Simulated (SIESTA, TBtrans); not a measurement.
# Transport through 1 layer of MgO(001) between Fe (100) leads (relaxed at zero bias, lead layers held), part 3 of 4

Which level of theory is enough for the transmission of 1 layer of MgO(001) between Fe (100) leads (relaxed at zero bias, lead layers held)? The current runs along the third cell vector; the first and last atoms are layers of the leads.

SIESTA 5.4.2 and TBtrans 5.4.2; PBE, numerical atomic orbitals (DZP), PseudoDojo norm-conserving files converted to PSML; other levels are named step by step (the session's first sound run).

So far. Step 2 (Relaxing the channel): The path lists 12 of the run's 13 geometries; the energy of the last one is missing from the table. From the first geometry to the last the energy changes by -0.0985 eV. Step 3 (One principal layer of the lead): SIESTA lists orbital radii in bohr. The longest on the lead's atoms, 6.58 bohr, is 3.48 Å, so two such orbitals overlap up to 6.96 Å; the nearest atoms of layers two apart are 10.23 Å apart.

### Step 4. Self-consistent junction, 0 V, case PBE, DZP, periodic

This step: PBE, numerical atomic orbitals (DZP), PseudoDojo norm-conserving files converted to PSML; periodic run of the junction (SIESTA 5.4.2).

System of this step: 1 layer of MgO(001) between Fe (100) leads as built, then relaxed. The cell holds 19 atoms: 17 Fe, 1 O and 1 Mg. Cell: a = 2.866 Å, b = 2.866 Å, c = 27.228 Å, α = 90.0°, β = 90.0°, γ = 90.0°. Regions: left electrode layer, 6 atoms (6 Fe); scattering region, 7 atoms (5 Fe, 1 O and 1 Mg); right electrode layer, 6 atoms (6 Fe). The structure's axis is c.

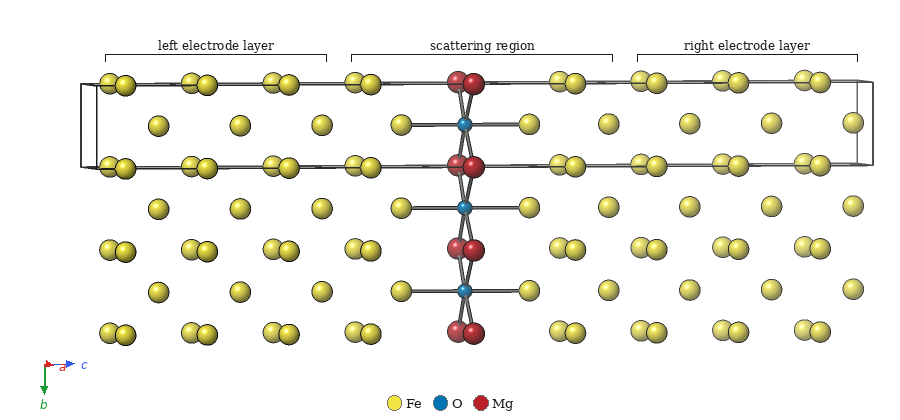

The cell of this step (iron yellow, oxygen blue, magnesium red). 1×3×1 cells are drawn. Some periodic images of atoms are drawn too.

The junction runs as a periodic cell, and its Hamiltonian is saved for the transmission.

DEV.fdf

```
SystemLabel DEV
NumberOfAtoms 19
NumberOfSpecies 3
%block ChemicalSpeciesLabel
  1 26 Fe
  2 8 O
  3 12 Mg
%endblock ChemicalSpeciesLabel
LatticeConstant 1.0 Ang
%block LatticeVectors
  2.866000 0.000000 0.000000
  0.000000 2.866000 0.000000
  0.000000 0.000000 27.228000
%endblock LatticeVectors
AtomicCoordinatesFormat Ang
%block AtomicCoordinatesAndAtomicSpecies
  0.000000 0.000000 0.716500 1
  1.433000 1.433000 2.149500 1
  0.000000 0.000000 3.582500 1
  1.433000 1.433000 5.015500 1
  0.000000 0.000000 6.448500 1
  1.433000 1.433000 7.881500 1
  -0.000000 -0.000000 9.319242 1
  1.433000 1.433000 10.661573 1
  1.433000 1.433000 12.889591 2
  -0.000000 0.000000 12.929012 3
  1.433000 1.433000 15.154268 1
  0.000000 0.000000 16.493185 1
  1.433000 1.433000 17.938034 1
  0.000000 0.000000 19.346500 1
  1.433000 1.433000 20.779500 1
  0.000000 0.000000 22.212500 1
  1.433000 1.433000 23.645500 1
  0.000000 0.000000 25.078500 1
  1.433000 1.433000 26.511500 1
%endblock AtomicCoordinatesAndAtomicSpecies
%block DM.InitSpin
  1 2.60
  2 2.60
  3 2.60
  4 2.60
  5 2.60
  6 2.60
  7 2.60
  8 2.60
  11 2.60
  12 2.60
  13 2.60
  14 2.60
  15 2.60
  16 2.60
  17 2.60
  18 2.60
  19 2.60
%endblock DM.InitSpin
XC.Functional GGA
XC.Authors PBE
PAO.BasisSize DZP
PAO.EnergyShift 0.01 Ry
PAO.SplitNorm 0.15
Mesh.Cutoff 300 Ry
ElectronicTemperature 300 K
Spin polarized
MaxSCFIterations 200
SCF.MustConverge true
SCF.DM.Tolerance 0.0001
SCF.H.Tolerance 0.001 eV
SCF.Mixer.Method Pulay
SCF.Mixer.Weight 0.05
SCF.Mixer.History 10
WriteMullikenPop 1
%block kgrid.MonkhorstPack
  10 0 0 0.0
  0 10 0 0.0
  0 0 2 0.0
%endblock kgrid.MonkhorstPack
%block TS.Elecs
  Left
  Right
%endblock TS.Elecs
%block TS.Elec.Left
  HS ELEC.TSHS
  DM-init bulk
  chemical-potential Left
  semi-inf-direction -A3
  electrode-position 1
  bulk true
  Eta 0.0001 eV
  Out-of-core true
  tbt.Out-of-core false
%endblock TS.Elec.Left
%block TS.Elec.Right
  HS ELEC.TSHS
  DM-init bulk
  chemical-potential Right
  semi-inf-direction +A3
  electrode-position end -1
  bulk true
  Eta 0.0001 eV
  Out-of-core true
  tbt.Out-of-core false
%endblock TS.Elec.Right
%block TS.ChemPots
  Left
  Right
%endblock TS.ChemPots
%block TS.ChemPot.Left
  mu V/2
  contour.eq
    begin
      C-Left
      T-Left
    end
%endblock TS.ChemPot.Left
%block TS.Contour.C-Left
  part circle
  from -110.0 eV + V/2 to -10 kT + V/2
  points 40
  method g-legendre
%endblock TS.Contour.C-Left
%block TS.Contour.T-Left
  part tail
  from prev to inf
  points 10
  method g-fermi
%endblock TS.Contour.T-Left
%block TS.ChemPot.Right
  mu -V/2
  contour.eq
    begin
      C-Right
      T-Right
    end
%endblock TS.ChemPot.Right
%block TS.Contour.C-Right
  part circle
  from -110.0 eV - V/2 to -10 kT - V/2
  points 40
  method g-legendre
%endblock TS.Contour.C-Right
%block TS.Contour.T-Right
  part tail
  from prev to inf
  points 10
  method g-fermi
%endblock TS.Contour.T-Right
TS.Elecs.Neglect.Principal true
TS.Contours.Eq.Pole 2.5 eV
%block TS.Contours.nEq
  neq
%endblock TS.Contours.nEq
%block TS.Contour.nEq.neq
  part line
  from -|V|/2 - 5 kT to |V|/2 + 5 kT
  delta 0.02 eV
  method mid-rule
%endblock TS.Contour.nEq.neq
Diag.ParallelOverK true
SaveElectrostaticPotential true
DM.UseSaveDM true
SolutionMethod diagon
TS.HS.Save true
```

Launch:

```console
> OMP_NUM_THREADS=1 mpirun -n 4 siesta DEV.fdf > periodic.scf0.out
```

The log of the run:

```text
[set-up: chosen lines alone; mixer, timer, moment and ruler lines and repeats of a warning are left out throughout]
                           *  WELCOME TO SIESTA  *
reinit: Reading from file DEV.fdf
reinit: System Label: DEV
Semicore shell(s) with  8 electrons included in the valence for Fe
Semicore shell(s) with  8 electrons included in the valence for Mg
# WARNING: This information might be incomplete!
siesta: System type = bulk
initatomlists: Number of atoms, orbitals, and projectors:     19   345   327
redata: Spin configuration                          = collinear
redata: Mesh Cutoff                                 =   300.0000 Ry
redata: Max. number of SCF Iter                     =      200
Total number of electrons:   288.000000
siesta: k-grid: Number of k-points = 116
Attempting to read DM from file... Failed...
InitMesh: MESH = 30 x 30 x 288 = 259200
InitMesh: Mesh cutoff (required, used) =   300.000   302.825 Ry
[...]
iscf     Eharris(eV)        E_KS(eV)     FreeEng(eV)     dDmax    Ef(eV) dHmax(eV)
   scf:    1   -59785.311889   -59965.448194   -59965.496237  0.582991 -2.184658 36.676757
   scf:    2   -56283.195475   -58804.408271   -58804.460213  0.584324 -2.390309291.310838
   scf:    3   -60217.364368   -59961.099289   -59961.150938  0.365887 -2.615171 50.267789
   scf:    4   -59992.219462   -59981.082177   -59981.134274  0.117822 -2.657066 34.286929
   scf:    5   -59938.380928   -59971.754637   -59971.805648  0.098585 -2.744455 44.643584
   scf:    6   -59985.242174   -60011.235874   -60011.269814  0.242786 -4.108562 35.910344
   scf:    7   -60015.523859   -60014.512952   -60014.544416  0.036973 -4.207788 34.196913
   scf:    8   -60031.515669   -60024.878780   -60024.917303  0.053165 -4.332918 20.835390
   scf:    9   -60030.253416   -60028.628310   -60028.672110  0.031409 -4.376017  9.208650
   scf:   10   -60029.507279   -60029.425578   -60029.470054  0.019986 -4.402050  2.168823
   scf:   11   -60029.631095   -60029.711158   -60029.751244  0.024076 -4.447316  2.484097
   scf:   12   -60029.761800   -60029.761497   -60029.801660  0.009418 -4.460362  2.133197
   scf:   13   -60029.790042   -60029.778294   -60029.818675  0.003404 -4.457094  1.755878
   scf:   14   -60029.897352   -60029.838903   -60029.880246  0.014622 -4.446515  1.203630
   scf:   15   -60029.906862   -60029.876977   -60029.919668  0.013298 -4.440121  0.307281
   scf:   16   -60029.884142   -60029.882175   -60029.924751  0.003521 -4.437214  0.483670
   scf:   17   -60029.889169   -60029.885949   -60029.928557  0.001175 -4.439029  0.313336
   scf:   18   -60029.913775   -60029.899886   -60029.942405  0.006323 -4.442116  0.283992
   scf:   19   -60029.918820   -60029.909527   -60029.951664  0.004982 -4.448698  0.347258
   scf:   20   -60029.912561   -60029.911198   -60029.953175  0.001529 -4.449202  0.425158
   scf:   21   -60029.912918   -60029.912088   -60029.954064  0.000400 -4.450123  0.362082
   scf:   22   -60029.914426   -60029.913296   -60029.955260  0.000636 -4.450861  0.281989
   scf:   23   -60029.916054   -60029.914701   -60029.956614  0.000871 -4.451521  0.214610
   scf:   24   -60029.927648   -60029.921340   -60029.962763  0.007792 -4.447826  0.257704
[... further lines left out ...]
   scf:   36   -60029.923934   -60029.923909   -60029.964401  0.000633 -4.448871  0.006507
   scf:   37   -60029.923953   -60029.923931   -60029.964407  0.000095 -4.448662  0.004794
   scf:   38   -60029.923970   -60029.923951   -60029.964411  0.000058 -4.448542  0.003893
   scf:   39   -60029.923995   -60029.923973   -60029.964417  0.000078 -4.448441  0.003767
   scf:   40   -60029.923968   -60029.923970   -60029.964419  0.000061 -4.448412  0.004050
   scf:   41   -60029.924031   -60029.924000   -60029.964428  0.000166 -4.448281  0.003301
   scf:   42   -60029.924096   -60029.924047   -60029.964439  0.000305 -4.448048  0.003885
   scf:   43   -60029.924041   -60029.924044   -60029.964439  0.000064 -4.448019  0.002325
   scf:   44   -60029.924054   -60029.924049   -60029.964441  0.000038 -4.447986  0.001697
   scf:   45   -60029.924050   -60029.924049   -60029.964441  0.000013 -4.447989  0.001726
   scf:   46   -60029.924050   -60029.924050   -60029.964441  0.000026 -4.448006  0.002122
   scf:   47   -60029.924054   -60029.924052   -60029.964442  0.000020 -4.448004  0.002382
   scf:   48   -60029.924056   -60029.924054   -60029.964442  0.000013 -4.448009  0.002418
   scf:   49   -60029.924094   -60029.924074   -60029.964444  0.000101 -4.447968  0.002117
   scf:   50   -60029.924124   -60029.924098   -60029.964446  0.000130 -4.447886  0.001867
   scf:   51   -60029.924102   -60029.924100   -60029.964446  0.000015 -4.447884  0.001755
   scf:   52   -60029.924107   -60029.924103   -60029.964446  0.000040 -4.447868  0.001751
   scf:   53   -60029.924104   -60029.924104   -60029.964446  0.000007 -4.447866  0.001940
   scf:   54   -60029.924102   -60029.924103   -60029.964446  0.000009 -4.447865  0.001903
   scf:   55   -60029.924113   -60029.924108   -60029.964447  0.000040 -4.447863  0.002074
   scf:   56   -60029.924103   -60029.924106   -60029.964447  0.000013 -4.447870  0.001860
   scf:   57   -60029.924106   -60029.924106   -60029.964447  0.000016 -4.447878  0.002086
   scf:   58   -60029.924105   -60029.924105   -60029.964447  0.000004 -4.447881  0.001913
   scf:   59   -60029.924098   -60029.924101   -60029.964447  0.000023 -4.447891  0.000697
SCF Convergence by DM+H criterion
max |DM_out - DM_in|         :     0.0000229339
max |H_out - H_in|      (eV) :     0.0006973911
SCF cycle converged after 59 iterations
[...]
siesta: E_KS(eV) =           -60029.9241
[...]
Max    0.312933    constrained
[...]
siesta: Final energy (eV):
siesta:  Band Struct. =  -10392.305798
siesta:       Kinetic =   27897.902760
siesta:       Hartree =   20463.549041
siesta:         Edftu =       0.000000
siesta:       Eso     =       0.000000
siesta:    Ext. field =       0.000000
siesta:         Exch. =   -8097.263425
siesta:         Corr. =    -463.653834
siesta:     Bulk bias =       0.000000
siesta:   Exch.-corr. =   -8560.917259
siesta:  Ion-electron =  -70545.054549
siesta:       Ion-ion =  -29285.404094
siesta:       Ekinion =       0.000000
siesta: D3 dispersion =       0.000000
siesta:         Total =  -60029.924101
siesta:         Fermi =      -4.447891
siesta: Atomic forces (eV/Ang):
siesta:      1    0.000000    0.000000   -0.042468
siesta:      2    0.000000   -0.000000    0.013138
siesta:      3   -0.000000    0.000000   -0.047251
siesta:      4    0.000000   -0.000000   -0.003619
siesta:      5   -0.000000    0.000000   -0.122605
siesta:      6    0.000000    0.000000   -0.151214
siesta:      7   -0.000000    0.000000   -0.012804
siesta:      8    0.000000   -0.000000   -0.024896
siesta:      9    0.000000   -0.000000    0.018149
siesta:     10    0.000000   -0.000000    0.007450
siesta:     11    0.000000   -0.000000    0.145152
siesta:     12    0.000000    0.000000   -0.001693
siesta:     13   -0.000000    0.000000   -0.056351
siesta:     14    0.000000    0.000000    0.312933
siesta:     15    0.000000    0.000000   -0.019099
siesta:     16    0.000000    0.000000    0.033612
siesta:     17    0.000000   -0.000000   -0.024535
siesta:     18    0.000000   -0.000000    0.036850
siesta:     19    0.000000    0.000000    0.015118
siesta: ----------------------------------------
siesta:    Tot    0.000000    0.000000    0.075867
[...]
WARNING: BASIS_ENTHALPY and BASIS_HARRIS_ENTHALPY files are deprecated. They will be removed in future releases.
[...]
Mulliken Atomic Populations:
Atom #   charge [q] valence [e]      Sz [e]  Species
     1     0.000252   15.999748    2.319801  Fe
     2    -0.000901   16.000901    2.314868  Fe
     3    -0.000440   16.000440    2.338162  Fe
     4    -0.000918   16.000918    2.354930  Fe
     5    -0.003799   16.003799    2.403633  Fe
     6     0.019975   15.980025    2.495056  Fe
     7    -0.101399   16.101399    2.432259  Fe
     8     0.131237   15.868763    3.009368  Fe
     9    -0.807953    6.807953    0.055003  O
    10     0.724371    9.275629   -0.110928  Mg
    11     0.116400   15.883600    2.997148  Fe
    12    -0.086248   16.086248    2.437701  Fe
    13     0.017526   15.982474    2.483552  Fe
    14    -0.009321   16.009321    2.374207  Fe
    15     0.002291   15.997709    2.356393  Fe
    16    -0.000440   16.000440    2.338236  Fe
    17    -0.000739   16.000739    2.319461  Fe
    18     0.000492   15.999508    2.322276  Fe
    19    -0.000386   16.000386    2.305847  Fe
-------------------------------------------
 Total     0.000000               41.546974
[...]
Job completed
Job completed
```

It took 10 min on 4 MPI ranks of Arm Neoverse V1, shared host; peak memory 1 GiB.

This step gave:

| Quantity | Value |
| --- | --- |
| free energy | -60029.9644 eV |
| Fermi energy | -4.448 eV |
| orbitals | 345 |

Mulliken moment by atom:

```
atom  Mulliken moment (μB)
 Fe1                  2.32
 Fe2                  2.31
 Fe3                  2.34
 Fe4                  2.35
 Fe5                  2.40
 Fe6                  2.50
 Fe7                  2.43
 Fe8                  3.01
  O9                  0.06
Mg10                 -0.11
Fe11                  3.00
Fe12                  2.44
Fe13                  2.48
Fe14                  2.37
Fe15                  2.36
Fe16                  2.34
Fe17                  2.32
Fe18                  2.32
Fe19                  2.31
```

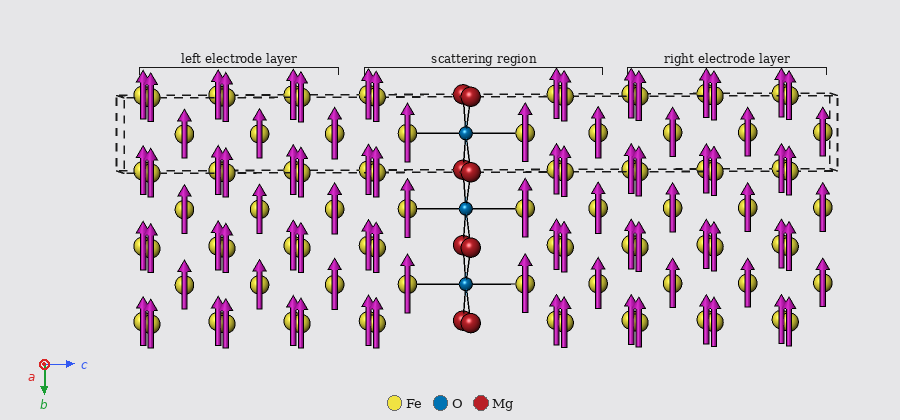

Mulliken moment as arrows, the longest 3.01 μB. Up and down stand for the sign. Arrows give size and sign along the axis of quantisation, drawn up and down the page. 1×3×1 cells are drawn. Some periodic images of atoms are drawn too.

This run is periodic; the leads' self-energies come in only at the next step.

[end of part 3 of 4]

[Logs are printed without paths, hosts, clocks, repeated set-up lines and the standing remarks that a program may print on its own settings, such as how far it seeks lower states.]

[Hosts, paths, dates, database ids (printed as entryN), source tags and the programs' standing remarks are cut or masked in the printed files.]

[The hand estimate by Mott's formula is printed only where it lies within 25 % of the full integral.]
